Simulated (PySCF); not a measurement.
H₈N₂Si₃ (SMILES [SiH3]N[Si]N[SiH3])

| atom | x (Å) | y (Å) | z (Å) |
| --- | --- | --- | --- |
| Si | -0.3904 | -0.1795 | -1.5414 |
| N | -0.9835 | 0.0583 | 0.0803 |
| Si | -2.6725 | 0.1814 | 0.5247 |
| N | 1.3421 | -0.2298 | -1.2772 |
| Si | 2.4062 | -0.1465 | 0.1102 |
| H | -0.3222 | 0.1579 | 0.8518 |
| H | -3.0648 | -0.8891 | 1.4932 |
| H | -3.4663 | 0.0379 | -0.7294 |
| H | -2.9784 | 1.4987 | 1.1644 |
| H | 1.8362 | -0.3761 | -2.1564 |
| H | 1.6596 | 0.4817 | 1.2426 |
| H | 3.6039 | 0.6900 | -0.2025 |
| H | 2.8813 | -1.4904 | 0.5637 |

Geometry: PBE0-D3(BJ)/def2-SVP.

These are results of PBE0/pcSseg-1, SCF density, gas phase, non-relativistic in PySCF 2.14.0, not measurements.

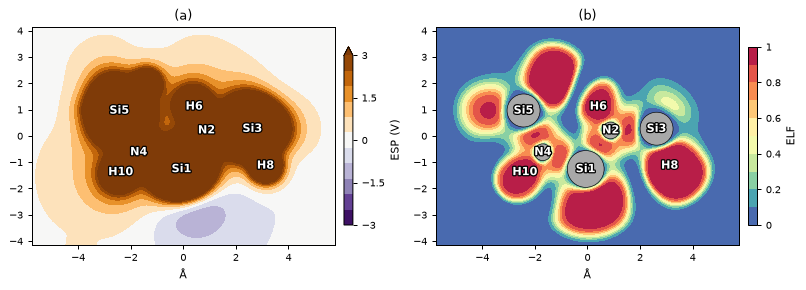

Figure 1. (a) electrostatic potential; (b) ELF on the plane of atoms Si3, N2 and H6. Grey discs cover the atomic cores in the ELF map.

What do the fields say about this system?

Answer. The section cuts through Si, N and H sites. Si–N (1.74 Å): the ELF peaks at about 0.90 between the atoms (a shared but strongly polarised pair). N–H (1.02 Å): the ELF climbs to about 1 towards the hydrogen, as it does in any bond to H: a covalent bond by its length. Si–H (1.49 Å): the ELF climbs to about 1 towards the hydrogen. The ELF also peaks beside Si1, away from the bonds: lone-pair regions. In this plane, outside the dense part of the molecule, the potential is most negative (−1.2 V) near Si1.

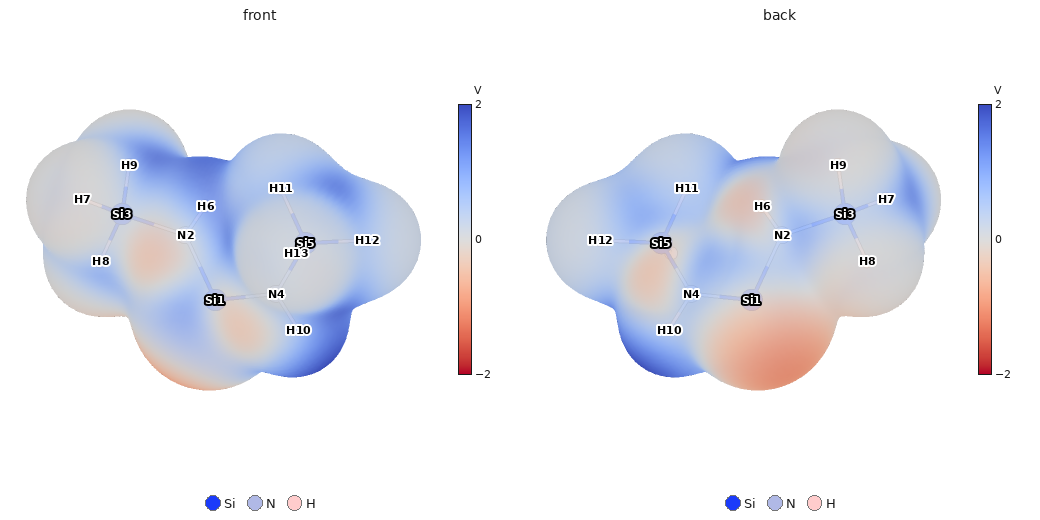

Figure 2. The electrostatic potential painted on the density surface at 0.002 e/bohr³, seen from the front and from behind; the colour scale runs from red (negative) to blue (positive).

Where is the surface potential most negative and most positive?

Answer. The most negative region (about −1.1 V) lies over Si1, the most positive (about +1.8 V) over H10.

How polar is the molecule by this calculation?

Answer. Its dipole moment is 1.54 D.

The PBE0/pcSseg-1 NMR shielding run behind this (13 atoms in its input) took 28 s on one thread of Arm Neoverse N1, with a peak memory of 0.87 GiB. The host was shared with other jobs.
